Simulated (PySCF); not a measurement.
# C2H3NOSi: core binding energies at several levels of theory, part 2 of 4

PySCF 2.14.0. Atoms count from 0. The steps go on from the part before.

## 5. X-ray photoelectron lines: PBE0, X2C

Job settings and geometry (Å):

```
{"job": {"kind": "xps", "xc": "PBE0"}, "charge": 0, "multiplicity": 1}
N      2.375638     1.178323    -1.135466
C      1.600566     0.464109    -0.651139
Si     0.295782    -0.608365     0.120595
C     -1.345410     0.405509     0.255409
O     -2.299019    -0.116744     0.770586
H      0.078838    -1.792877    -0.750853
H      0.749045    -1.004270     1.479376
H     -1.400759     1.455249    -0.141039
```

Method: delta-SCF UKS PBE0, pcX-2 on the ionised atom, pcseg-1 elsewhere, spin-free X2C.

Log:

```text
ground state, core basis on atom 0 (N), 120 functions
  cycle   1  E = -497.59177938  |g| = 7.57e-01
  cycle   2  E = -496.99173474  |g| = 1.85e+00
  cycle   3  E = -497.71857816  |g| = 7.00e-02
  cycle   4  E = -497.71839637  |g| = 8.01e-02
  cycle   5  E = -497.71965029  |g| = 2.89e-02
  cycle   6  E = -497.71982794  |g| = 3.90e-03
  cycle   7  E = -497.71983261  |g| = 9.25e-04
  cycle   8  E = -497.71983220  |g| = 3.43e-04
  E(ground) = -497.71963043 Eh
hole in N 1s of atom 0
  cycle   1  E = -482.12964548  |g| = 1.85e+00
  cycle   2  E = -479.77976531  |g| = 2.54e+00
  cycle   3  E = -482.40611674  |g| = 9.06e-01
  cycle   4  E = -482.65160197  |g| = 6.67e-01
  cycle   5  E = -482.80716597  |g| = 2.21e-01
  cycle   6  E = -482.82691517  |g| = 6.45e-02
  cycle   7  E = -482.82884092  |g| = 2.02e-02
  cycle   8  E = -482.82907349  |g| = 7.62e-03
  cycle   9  E = -482.82912980  |g| = 3.47e-03
  cycle  10  E = -482.82915561  |g| = 1.84e-03
  cycle  11  E = -482.82916293  |g| = 8.12e-04
  cycle  12  E = -482.82916380  |g| = 1.58e-04
  E(ion) = -482.82900850 Eh   <S^2> = 0.7948   hole on atom = 1.000   binding energy = 405.194 eV
ground state, core basis on atom 1 (C), 120 functions
  cycle   1  E = -497.71165773  |g| = 6.99e-02
  cycle   2  E = -497.70985973  |g| = 9.93e-02
  cycle   3  E = -497.71171430  |g| = 3.69e-02
  cycle   4  E = -497.71201059  |g| = 3.21e-03
  cycle   5  E = -497.71201236  |g| = 4.62e-04
  E(ground) = -497.71195590 Eh
hole in C 1s of atom 1
  cycle   1  E = -486.44745426  |g| = 1.51e+00
  cycle   2  E = -484.35155529  |g| = 2.20e+00
  cycle   3  E = -486.58652447  |g| = 9.08e-01
  cycle   4  E = -486.90603360  |g| = 4.46e-01
  cycle   5  E = -486.97325453  |g| = 1.87e-01
  cycle   6  E = -486.98712632  |g| = 5.37e-02
  cycle   7  E = -486.98836734  |g| = 3.08e-02
  cycle   8  E = -486.98881151  |g| = 7.05e-03
  cycle   9  E = -486.98891687  |g| = 4.44e-03
  cycle  10  E = -486.98898371  |g| = 1.93e-03
  cycle  11  E = -486.98900410  |g| = 8.11e-04
  cycle  12  E = -486.98900548  |g| = 2.94e-04
  E(ion) = -486.98893883 Eh   <S^2> = 0.7979   hole on atom = 1.000   binding energy = 291.788 eV
ground state, core basis on atom 2 (Si), 131 functions
  cycle   1  E = -497.77301194  |g| = 2.08e-01
  cycle   2  E = -497.77305465  |g| = 2.97e-02
  cycle   3  E = -497.77292607  |g| = 3.59e-02
  cycle   4  E = -497.77313992  |g| = 1.42e-02
  cycle   5  E = -497.77318037  |g| = 2.05e-03
  cycle   6  E = -497.77318168  |g| = 6.31e-04
  cycle   7  E = -497.77318230  |g| = 4.94e-05
  E(ground) = -497.77327019 Eh
hole in Si 1s of atom 2
  cycle   1  E = -428.86163350  |g| = 4.38e+00
  cycle   2  E = -429.02679193  |g| = 2.04e+00
  cycle   3  E = -429.16525324  |g| = 1.29e+00
  cycle   4  E = -429.79084640  |g| = 5.89e-01
  cycle   5  E = -429.92649561  |g| = 1.46e-01
  cycle   6  E = -429.93435961  |g| = 8.01e-02
  cycle   7  E = -429.93675617  |g| = 1.94e-02
  cycle   8  E = -429.93692969  |g| = 2.85e-03
  cycle   9  E = -429.93693460  |g| = 4.05e-04
  E(ion) = -429.93703584 Eh   <S^2> = 0.7520   hole on atom = 1.000   binding energy = 1845.918 eV
hole in Si 2p of atom 2
  cycle   1  E = -493.47087464  |g| = 1.22e+00
  cycle   2  E = -493.32165461  |g| = 1.12e+00
  cycle   3  E = -493.57754870  |g| = 7.08e-01
  cycle   4  E = -493.78803778  |g| = 1.30e-01
  cycle   5  E = -493.79378296  |g| = 6.40e-02
  cycle   6  E = -493.79505839  |g| = 3.68e-02
  cycle   7  E = -493.79563097  |g| = 4.49e-03
  cycle   8  E = -493.79564223  |g| = 6.69e-04
  cycle   9  E = -493.79564251  |g| = 2.77e-04
  E(ion) = -493.79572761 Eh   <S^2> = 0.7526   hole on atom = 1.002   binding energy = 108.234 eV
  2p3/2 = 107.988 eV   2p1/2 = 108.605 eV
ground state, core basis on atom 3 (C), 120 functions
  cycle   1  E = -497.71185056  |g| = 6.15e-02
  cycle   2  E = -497.71163596  |g| = 4.17e-02
  cycle   3  E = -497.71164953  |g| = 4.16e-02
  cycle   4  E = -497.71197807  |g| = 4.48e-03
  cycle   5  E = -497.71198317  |g| = 1.19e-03
  cycle   6  E = -497.71198325  |g| = 4.03e-04
  E(ground) = -497.71184723 Eh
hole in C 1s of atom 3
  cycle   1  E = -486.37245955  |g| = 1.50e+00
  cycle   2  E = -484.06920872  |g| = 2.19e+00
  cycle   3  E = -485.15881227  |g| = 1.70e+00
  cycle   4  E = -486.83074241  |g| = 4.43e-01
  cycle   5  E = -486.86308185  |g| = 3.84e-01
  cycle   6  E = -486.91711537  |g| = 9.41e-02
  cycle   7  E = -486.91960393  |g| = 6.41e-02
  cycle   8  E = -486.92157495  |g| = 9.57e-03
  cycle   9  E = -486.92170783  |g| = 5.83e-03
  cycle  10  E = -486.92183999  |g| = 3.78e-03
  cycle  11  E = -486.92193981  |g| = 1.75e-03
  cycle  12  E = -486.92194978  |g| = 3.88e-04
  E(ion) = -486.92175777 Eh   <S^2> = 0.8129   hole on atom = 1.000   binding energy = 293.613 eV
ground state, core basis on atom 4 (O), 120 functions
  cycle   1  E = -497.73502124  |g| = 9.54e-02
  cycle   2  E = -497.73400587  |g| = 8.46e-02
  cycle   3  E = -497.73463076  |g| = 6.16e-02
  cycle   4  E = -497.73531224  |g| = 3.76e-03
  cycle   5  E = -497.73531458  |g| = 1.53e-03
  cycle   6  E = -497.73531579  |g| = 2.79e-04
  E(ground) = -497.73532979 Eh
hole in O 1s of atom 4
  cycle   1  E = -477.11809835  |g| = 2.23e+00
  cycle   2  E = -475.44763616  |g| = 2.37e+00
  cycle   3  E = -477.03707524  |g| = 1.19e+00
  cycle   4  E = -477.89421635  |g| = 3.55e-01
  cycle   5  E = -477.85509164  |g| = 4.49e-01
  cycle   6  E = -477.94469677  |g| = 6.48e-02
  cycle   7  E = -477.94628199  |g| = 1.06e-02
  cycle   8  E = -477.94633397  |g| = 4.01e-03
  cycle   9  E = -477.94634360  |g| = 8.87e-04
  cycle  10  E = -477.94634465  |g| = 3.39e-04
  E(ion) = -477.94633860 Eh   <S^2> = 0.7620   hole on atom = 1.000   binding energy = 538.486 eV
```

Run time: 23 s. Hardware: 1 thread of Arm Neoverse V2, shared host; peak memory 0.48 GiB.

The holes in one table. −ε is the ground-state orbital energy:

| hole | stands for | environment | ΔSCF (eV; 2p as the shell's mean) | −ε (eV) | ⟨S²⟩ |
| --- | --- | --- | --- | --- | --- |
| N1s on N0 | N0 | nitrile nitrogen | 405.19 | 392.3 | 0.795 |
| C1s on C1 | C1 | nitrile carbon | 291.79 | 279.5 | 0.798 |
| Si1s on Si2 | Si2 | silicon bonded to 2 C, 2 H | 1845.92 | 1808.1 | 0.752 |
| Si2p on Si2 | Si2 | silicon bonded to 2 C, 2 H | 108.19 | 101.0 | 0.753 |
| C1s on C3 | C3 | carbonyl carbon | 293.61 | 281.6 | 0.813 |
| O1s on O4 | O4 | carbonyl oxygen | 538.49 | 524.2 | 0.762 |

With the spin-orbit splitting: Si2 2p3/2 107.99, 2p1/2 108.61 eV. The table gives each 2p level as the mean over the whole 2p shell (two parts 2p3/2, one part 2p1/2), which differs a little from the single hole in the log.

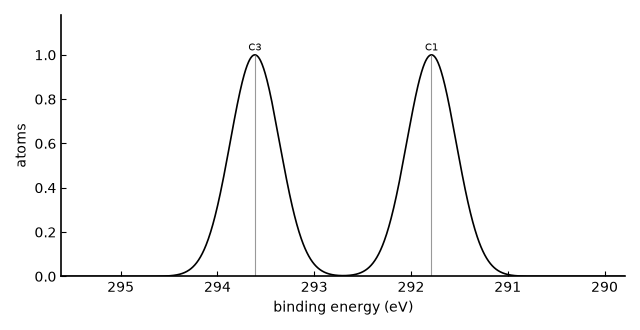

The C1s photoelectron lines, weighted by the number of atoms. Lines are broadened to a width of 0.60 eV (Gaussian).

## 6. Core holes by ΔSCF: PBE, X2C

Settings changed since step 5:

```diff
@@ -1,2 +1,2 @@
-{"job": {"kind": "xps", "xc": "PBE0"}, "charge": 0, "multiplicity": 1}
+{"job": {"kind": "xps", "xc": "PBE"}, "charge": 0, "multiplicity": 1}
 N      2.375638     1.178323    -1.135466
```

With the program's defaults for keys left out, this is: delta-SCF UKS PBE, pcX-2 on the ionised atom, pcseg-1 elsewhere, spin-free X2C.

Log:

```text
ground state, core basis on atom 0 (N), 120 functions
  cycle   1  E = -497.57225131  |g| = 7.79e-01
  cycle   2  E = -496.13372315  |g| = 2.59e+00
  cycle   3  E = -497.69484869  |g| = 1.62e-01
  cycle   4  E = -497.69897078  |g| = 1.21e-01
  cycle   5  E = -497.70166434  |g| = 7.42e-02
  cycle   6  E = -497.70280414  |g| = 1.32e-02
  cycle   7  E = -497.70284849  |g| = 2.91e-03
  cycle   8  E = -497.70285156  |g| = 8.56e-04
  cycle   9  E = -497.70285160  |g| = 2.21e-04
  E(ground) = -497.70256273 Eh
hole in N 1s of atom 0
  cycle   1  E = -482.13174001  |g| = 1.86e+00
  cycle   2  E = -477.65035432  |g| = 3.09e+00
  cycle   3  E = -478.95057935  |g| = 1.87e+00
  cycle   4  E = -481.57363952  |g| = 1.22e+00
  cycle   5  E = -482.67266061  |g| = 5.80e-01
  cycle   6  E = -482.66893525  |g| = 6.10e-01
  cycle   7  E = -482.82608665  |g| = 1.20e-01
  cycle   8  E = -482.83412270  |g| = 3.44e-02
  cycle   9  E = -482.83454347  |g| = 3.32e-02
  cycle  10  E = -482.83494046  |g| = 8.69e-03
  cycle  11  E = -482.83497528  |g| = 3.05e-03
  cycle  12  E = -482.83498515  |g| = 4.04e-04
  E(ion) = -482.83476101 Eh   <S^2> = 0.7823   hole on atom = 1.000   binding energy = 404.573 eV
ground state, core basis on atom 1 (C), 120 functions
  cycle   1  E = -497.69421514  |g| = 8.65e-02
  cycle   2  E = -497.68768250  |g| = 1.79e-01
  cycle   3  E = -497.69390733  |g| = 6.12e-02
  cycle   4  E = -497.69472860  |g| = 9.50e-03
  cycle   5  E = -497.69474595  |g| = 3.14e-03
  cycle   6  E = -497.69474805  |g| = 4.25e-04
  E(ground) = -497.69464141 Eh
hole in C 1s of atom 1
  cycle   1  E = -486.44713678  |g| = 1.52e+00
  cycle   2  E = -479.81253289  |g| = 3.20e+00
  cycle   3  E = -481.79864161  |g| = 2.23e+00
  cycle   4  E = -486.52713500  |g| = 9.89e-01
  cycle   5  E = -486.79133004  |g| = 6.93e-01
  cycle   6  E = -486.93401281  |g| = 3.79e-01
  cycle   7  E = -486.98591554  |g| = 1.35e-01
  cycle   8  E = -486.99466383  |g| = 4.60e-02
  cycle   9  E = -486.99571889  |g| = 7.76e-03
  cycle  10  E = -486.99576120  |g| = 2.49e-03
  cycle  11  E = -486.99576747  |g| = 1.32e-03
  cycle  12  E = -486.99576876  |g| = 5.06e-04
  cycle  13  E = -486.99576847  |g| = 2.03e-04
  E(ion) = -486.99565889 Eh   <S^2> = 0.7763   hole on atom = 1.000   binding energy = 291.134 eV
ground state, core basis on atom 2 (Si), 131 functions
  cycle   1  E = -497.75663841  |g| = 2.67e-01
  cycle   2  E = -497.75648602  |g| = 5.13e-02
  cycle   3  E = -497.75492841  |g| = 9.84e-02
  cycle   4  E = -497.75667896  |g| = 3.14e-02
  cycle   5  E = -497.75686662  |g| = 3.44e-03
  cycle   6  E = -497.75686784  |g| = 2.78e-03
  cycle   7  E = -497.75686926  |g| = 2.82e-04
  E(ground) = -497.75697464 Eh
hole in Si 1s of atom 2
  cycle   1  E = -428.88269285  |g| = 4.42e+00
  cycle   2  E = -427.26120615  |g| = 3.02e+00
  cycle   3  E = -426.90269764  |g| = 2.39e+00
  cycle   4  E = -429.61606335  |g| = 9.05e-01
  cycle   5  E = -429.84620881  |g| = 4.78e-01
  cycle   6  E = -429.94875257  |g| = 2.07e-01
  cycle   7  E = -429.96283456  |g| = 1.10e-01
  cycle   8  E = -429.96756910  |g| = 2.69e-02
  cycle   9  E = -429.96795535  |g| = 2.88e-03
  cycle  10  E = -429.96795964  |g| = 1.43e-03
  cycle  11  E = -429.96796006  |g| = 3.18e-04
  E(ion) = -429.96808853 Eh   <S^2> = 0.7515   hole on atom = 1.000   binding energy = 1844.630 eV
hole in Si 2p of atom 2
  cycle   1  E = -493.46771071  |g| = 1.23e+00
  cycle   2  E = -492.29093789  |g| = 1.91e+00
  cycle   3  E = -493.07982922  |g| = 1.26e+00
  cycle   4  E = -493.75092386  |g| = 3.20e-01
  cycle   5  E = -493.77545611  |g| = 2.08e-01
  cycle   6  E = -493.78636107  |g| = 1.46e-01
  cycle   7  E = -493.79583563  |g| = 2.49e-02
  cycle   8  E = -493.79613106  |g| = 6.08e-03
  cycle   9  E = -493.79614887  |g| = 1.33e-03
  cycle  10  E = -493.79615114  |g| = 5.09e-04
  cycle  11  E = -493.79615068  |g| = 1.08e-04
  E(ion) = -493.79625740 Eh   <S^2> = 0.7518   hole on atom = 1.002   binding energy = 107.777 eV
  2p3/2 = 107.522 eV   2p1/2 = 108.147 eV
ground state, core basis on atom 3 (C), 120 functions
  cycle   1  E = -497.69424737  |g| = 7.74e-02
  cycle   2  E = -497.69304320  |g| = 8.33e-02
  cycle   3  E = -497.69317107  |g| = 8.13e-02
  cycle   4  E = -497.69443966  |g| = 1.26e-02
  cycle   5  E = -497.69447299  |g| = 5.09e-03
  cycle   6  E = -497.69447808  |g| = 1.57e-03
  cycle   7  E = -497.69447978  |g| = 1.57e-04
  E(ground) = -497.69428675 Eh
hole in C 1s of atom 3
  cycle   1  E = -486.37202907  |g| = 1.51e+00
  cycle   2  E = -482.70716337  |g| = 2.70e+00
  cycle   3  E = -483.40766281  |g| = 2.10e+00
  cycle   4  E = -486.69035778  |g| = 7.53e-01
  cycle   5  E = -486.64312032  |g| = 7.90e-01
  cycle   6  E = -486.81259884  |g| = 3.82e-01
  cycle   7  E = -486.91801985  |g| = 9.54e-02
  cycle   8  E = -486.92294703  |g| = 2.81e-02
  cycle   9  E = -486.92322693  |g| = 2.04e-02
  cycle  10  E = -486.92354734  |g| = 5.79e-03
  cycle  11  E = -486.92357234  |g| = 1.29e-03
  cycle  12  E = -486.92357257  |g| = 5.25e-04
  cycle  13  E = -486.92357372  |g| = 3.56e-04
  E(ion) = -486.92330803 Eh   <S^2> = 0.7791   hole on atom = 1.000   binding energy = 293.093 eV
ground state, core basis on atom 4 (O), 120 functions
  cycle   1  E = -497.71766257  |g| = 1.20e-01
  cycle   2  E = -497.71318371  |g| = 1.61e-01
  cycle   3  E = -497.71581572  |g| = 1.11e-01
  cycle   4  E = -497.71810808  |g| = 1.17e-02
  cycle   5  E = -497.71813482  |g| = 3.92e-03
  cycle   6  E = -497.71814013  |g| = 1.04e-03
  cycle   7  E = -497.71813881  |g| = 1.98e-04
  E(ground) = -497.71812806 Eh
hole in O 1s of atom 4
  cycle   1  E = -477.10898890  |g| = 2.24e+00
  cycle   2  E = -474.31135518  |g| = 2.84e+00
  cycle   3  E = -474.74189204  |g| = 2.07e+00
  cycle   4  E = -477.91399175  |g| = 2.25e-01
  cycle   5  E = -477.89102738  |g| = 2.49e-01
  cycle   6  E = -477.93192184  |g| = 9.38e-02
  cycle   7  E = -477.93709788  |g| = 5.87e-02
  cycle   8  E = -477.93853717  |g| = 1.56e-02
  cycle   9  E = -477.93863584  |g| = 5.52e-03
  cycle  10  E = -477.93865023  |g| = 9.95e-04
  cycle  11  E = -477.93865120  |g| = 2.59e-04
  E(ion) = -477.93862175 Eh   <S^2> = 0.7603   hole on atom = 1.000   binding energy = 538.228 eV
```

Run time: 13 s. Hardware: 1 thread of Arm Neoverse V2, shared host; peak memory 0.48 GiB.

The holes in one table. −ε is the ground-state orbital energy:

| hole | stands for | environment | ΔSCF (eV; 2p as the shell's mean) | −ε (eV) | ⟨S²⟩ |
| --- | --- | --- | --- | --- | --- |
| N1s on N0 | N0 | nitrile nitrogen | 404.57 | 381.3 | 0.782 |
| C1s on C1 | C1 | nitrile carbon | 291.13 | 270.2 | 0.776 |
| Si1s on Si2 | Si2 | silicon bonded to 2 C, 2 H | 1844.63 | 1784.8 | 0.752 |
| Si2p on Si2 | Si2 | silicon bonded to 2 C, 2 H | 107.73 | 95.4 | 0.752 |
| C1s on C3 | C3 | carbonyl carbon | 293.09 | 272.2 | 0.779 |
| O1s on O4 | O4 | carbonyl oxygen | 538.23 | 511.8 | 0.760 |

With the spin-orbit splitting: Si2 2p3/2 107.52, 2p1/2 108.15 eV. The table gives each 2p level as the mean over the whole 2p shell (two parts 2p3/2, one part 2p1/2), which differs a little from the single hole in the log.

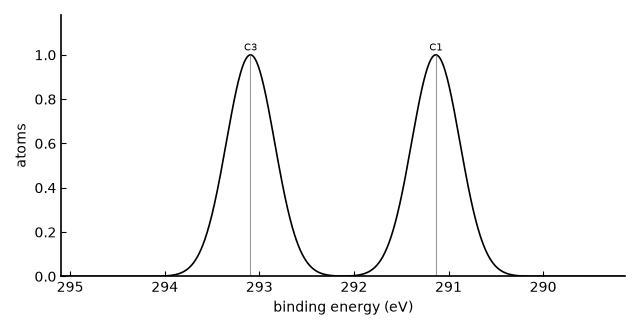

The C1s photoelectron lines, weighted by the number of atoms. Lines are broadened to a width of 0.60 eV (Gaussian).

(Continued in part 3 of 4.)
